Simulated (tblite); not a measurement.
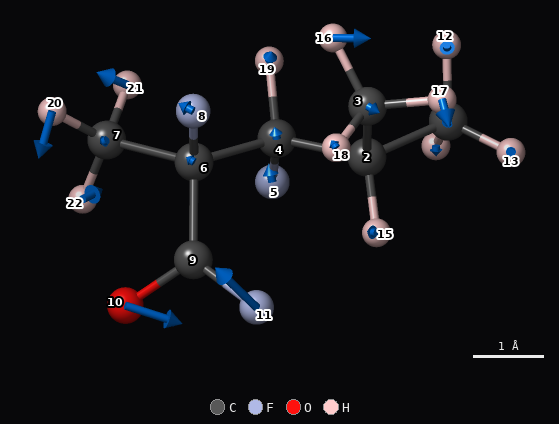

A relaxation of C7H11F3O. The starting structure is drawn; blue arrows show the displacements, at their true length. The two geometries are superimposed by the best rigid fit.

The picture is a ball-and-stick view, seen from a free direction.

Method: GFN2-xTB geometry optimisation, gas phase (tblite 0.8.0). 

What did the optimiser do to the structure, and how much energy did it gain?

The energy falls by 113.7 kJ/mol in 87 geometry steps. An F atom moves most after the best rigid fit: 1.06 Å. Largest moves by element: F 1.06 Å, O 0.90 Å, H 0.73 Å, C 0.21 Å. Near-neighbour distances that change, for instance: C–O 1.253 → 1.178 Å, C–C 1.454 → 1.518 Å, C–H 1.146 → 1.099 Å, C–C 1.509 → 1.554 Å. Bond angles that change, for instance: C–C–F 127.8° → 111.9°, C–C–O 116.5° → 128.0°, H–C–H 114.5° → 108.6°. Groups turn about C–C by about 45°, C–C by about 30°. The run took 0.76 s on 1 thread of Arm Neoverse V1, on a shared host.
